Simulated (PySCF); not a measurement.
## Run report: C2H6OSSi2, spin–spin coupling calculation

The run: spin–spin coupling calculation of C2H6OSSi2. Method and program: B3LYP/6-31G* indirect spin-spin coupling, non-relativistic, gas phase (PySCF 2.14.0).

The geometry comes from this level: PBE0-D3(BJ)/def2-SVP. Figures and captions count atoms from 1; the log counts them from 0 in places.

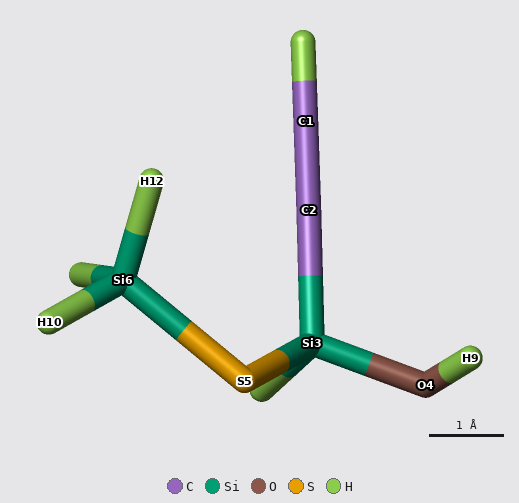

The structure as given in the input (stick view, seen at a tilt; atoms are numbered from 1 in the order of the input). Bond lengths as drawn: C–C 1.22 Å, C–H 1.08 Å, C–Si 1.84 Å, H–O 0.96 Å, H–Si 1.48 to 1.49 Å, O–Si 1.65 Å and S–Si 2.15 to 2.16 Å.

Input:
```
{"job": {"kind": "j", "xc": "B3LYP", "basis": "6-31G*"}, "charge": 0, "multiplicity": 1}
C     -0.728994     2.281807    -0.077625
C     -0.934506     1.082215    -0.038280
Si    -1.195138    -0.734416    -0.009241
O     -2.414191    -1.193286    -1.026699
S      0.635493    -1.672673    -0.625430
Si     2.037049    -0.429765     0.440714
H     -0.551402     3.342703    -0.106294
H     -1.605161    -1.161508     1.347740
H     -2.337936    -0.920807    -1.946630
H      3.282182    -1.241465     0.552526
H      1.517700    -0.109174     1.803389
H      2.325923     0.835291    -0.292377
```

The first line tells a small driver script what to run in PySCF; the rest is the geometry in Å.

Hardware: 1 CPU thread, shared host.

Launch command:
```bash
OMP_NUM_THREADS=1 python <driver script> task.json out
```

What the program printed:
```
coarse grid: 11856 points
cycle   1  E = -1132.1839844246  dE =  5.252e-01  |g| = 8.070e-01  |ddm| = 3.391e+00
cycle   2  E = -1131.9660231277  dE =  2.180e-01  |g| = 1.313e+00  |ddm| = 1.917e+00
cycle   3  E = -1132.3168294222  dE = -3.508e-01  |g| = 1.602e-01  |ddm| = 1.339e+00
cycle   4  E = -1132.3229367824  dE = -6.107e-03  |g| = 4.675e-02  |ddm| = 2.158e-01
cycle   5  E = -1132.3232445668  dE = -3.078e-04  |g| = 3.645e-02  |ddm| = 7.139e-02
cycle   6  E = -1132.3235846142  dE = -3.400e-04  |g| = 6.745e-03  |ddm| = 3.129e-02
cycle   7  E = -1132.3235965764  dE = -1.196e-05  |g| = 1.367e-03  |ddm| = 8.136e-03
cycle   8  E = -1132.3235971823  dE = -6.059e-07  |g| = 3.460e-04  |ddm| = 2.378e-03
final grid: 101456 points
cycle   9  E = -1132.2383629732  dE = -8.461e-06  |g| = 2.650e-03  |ddm| = 2.115e-02
cycle  10  E = -1132.2383626745  dE =  2.987e-07  |g| = 2.851e-03  |ddm| = 6.920e-03
cycle  11  E = -1132.2383651781  dE = -2.504e-06  |g| = 3.545e-04  |ddm| = 3.890e-03
cycle  12  E = -1132.2383652085  dE = -3.047e-08  |g| = 1.901e-04  |ddm| = 5.730e-04
cycle  13  E = -1132.2383652160  dE = -7.494e-09  |g| = 6.987e-05  |ddm| = 1.800e-04
cycle  14  E = -1132.2383652173  dE = -1.238e-09  |g| = 2.197e-05  |ddm| = 7.566e-05
cycle  15  E = -1132.2383652174  dE = -1.182e-10  |g| = 6.206e-06  |ddm| = 2.418e-05
```

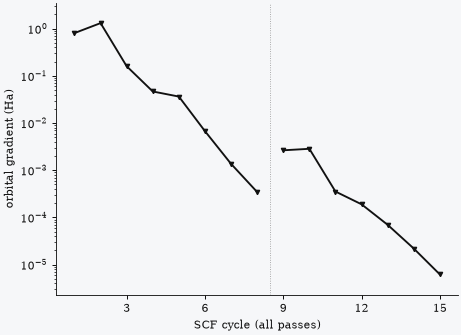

Convergence of the self-consistent field: orbital gradient against the SCF cycle. The dotted line marks the change from a coarse to the final integration grid. The first 8 cycles use a coarse grid, the final grid takes over at cycle 9, and the field converges after 15 cycles in all.

```
converged SCF energy = -1132.2383652174

Indirect spin-spin couplings (Hz)
  i      j    bonds     total        FC       PSO       DSO        SD
  0 C    1 C    1    142.729   138.623     4.016     0.090         -
  0 C    2 Si   2    -12.455   -10.689    -1.212     0.056    -0.611
  0 C    3 O    3     -0.643    -0.706     0.028     0.035         -
  0 C    4 S    3      0.095     0.239    -0.131    -0.013         -
  0 C    5 Si   4     -0.678    -0.713     0.030    -0.003     0.007
  0 C    6 H    1    233.230   234.370    -1.650     0.509         -
  0 C    7 H    3      5.285     5.200     0.375    -0.290         -
  0 C    8 H    4     -0.300    -0.219     0.056    -0.137         -
  0 C    9 H    5      0.493     0.690     0.045    -0.242         -
  0 C   10 H    5      0.308     0.331    -0.078     0.055         -
  0 C   11 H    5      0.474     0.392    -0.119     0.201         -
  1 C    2 Si   1    -82.333   -83.477     1.702    -0.144    -0.415
  1 C    3 O    2     -0.654    -0.794     0.130     0.010         -
  1 C    4 S    2     -0.083    -0.070    -0.016     0.003         -
  1 C    5 Si   3     -1.524    -1.485    -0.020    -0.040     0.020
  1 C    6 H    2     28.980    26.390     3.664    -1.074         -
  1 C    7 H    2     18.812    18.992    -0.108    -0.072         -
  1 C    8 H    3     -0.293    -0.339     0.019     0.026         -
  1 C    9 H    4     -0.519    -0.312     0.049    -0.256         -
  1 C   10 H    4      0.405     0.195    -0.051     0.260         -
  1 C   11 H    4      0.255     0.103    -0.092     0.245         -
  2 Si   3 O    1    -16.895   -11.154    -6.123     0.053     0.328
  2 Si   4 S    1     15.064    12.351     3.867    -0.025    -1.129
  2 Si   5 Si   2     -0.673    -0.778     0.103     0.010    -0.008
  2 Si   6 H    3     -5.196    -5.164    -0.218     0.234    -0.048
  2 Si   7 H    1   -256.561  -256.679     1.172    -0.468    -0.586
  2 Si   8 H    2      3.575     2.256     0.989     0.413    -0.083
  2 Si   9 H    3     -9.800    -9.956    -0.081     0.235     0.002
  2 Si  10 H    3     -5.051    -4.892    -0.038    -0.150     0.029
  2 Si  11 H    3      0.003    -0.062    -0.003     0.035     0.033
  3 O    5 Si   3      0.312     0.409    -0.022    -0.032    -0.042
  3 O    6 H    4      0.410     0.310    -0.035     0.135         -
  3 O    7 H    2    -18.138   -18.306     0.052     0.116         -
  3 O    8 H    1    -81.415   -69.904   -10.954    -0.556         -
  3 O    9 H    4     -0.460    -0.588    -0.032     0.160         -
  3 O   10 H    4      0.259     0.119    -0.004     0.143         -
  4 S    5 Si   1     14.734    13.163     3.041    -0.016    -1.454
  4 S    7 H    2      4.778     4.944    -0.116    -0.050         -
  4 S    8 H    3     -0.311    -0.420     0.126    -0.018         -
  4 S    9 H    2      8.197     8.189     0.042    -0.034         -
  4 S   10 H    2      0.774     0.700     0.124    -0.049         -
  4 S   11 H    2      2.161     2.096     0.117    -0.052         -
  5 Si   6 H    5      0.349     0.290    -0.026     0.062     0.023
  5 Si   7 H    3      0.099     0.012     0.004     0.040     0.042
  5 Si   8 H    4      0.295     0.159    -0.068     0.185     0.018
  5 Si   9 H    1   -196.122  -196.345     0.920    -0.236    -0.461
  5 Si  10 H    1   -199.659  -199.843     0.907    -0.270    -0.453
  5 Si  11 H    1   -211.348  -211.599     0.994    -0.258    -0.486
  6 H    7 H    4     -1.234    -0.674     0.524    -1.083         -
  6 H    8 H    5     -0.286     0.065     0.294    -0.645         -
  6 H    9 H    6     -0.844    -0.252     0.240    -0.831         -
  6 H   10 H    6     -0.236    -0.164     0.141    -0.214         -
  6 H   11 H    6      0.306     0.027    -0.029     0.309         -
  7 H    8 H    3      8.976    10.885     1.655    -3.564         -
  7 H    9 H    4     -0.803    -0.117     0.162    -0.848         -
  7 H   10 H    4      0.953     0.267    -0.314     0.999         -
  7 H   11 H    4     -0.877    -0.125     0.212    -0.964         -
  8 H    9 H    5     -0.884    -0.160     0.288    -1.012         -
  8 H   10 H    5     -0.682     0.024     0.419    -1.126         -
  8 H   11 H    5     -0.258     0.037     0.101    -0.396         -
  9 H   10 H    2      4.529     6.059     0.214    -1.744         -
  9 H   11 H    2     10.161    11.705     0.232    -1.777         -
 10 H   11 H    2     10.531    11.990     0.167    -1.626         -
```

Summary:

```json
{"quantity": "outcome", "value": "converged"}
{"quantity": "total energy", "value": "−1132.238365 hartree"}
{"quantity": "HOMO", "value": "−7.10 eV"}
{"quantity": "LUMO", "value": "−0.63 eV"}
{"quantity": "dipole moment", "value": "2.64 D"}
{"quantity": "wall time", "value": "17 s"}
{"quantity": "peak memory", "value": "0.76 GiB"}
```

Hardware: one thread of Arm Neoverse V2. The machine was shared with other jobs.
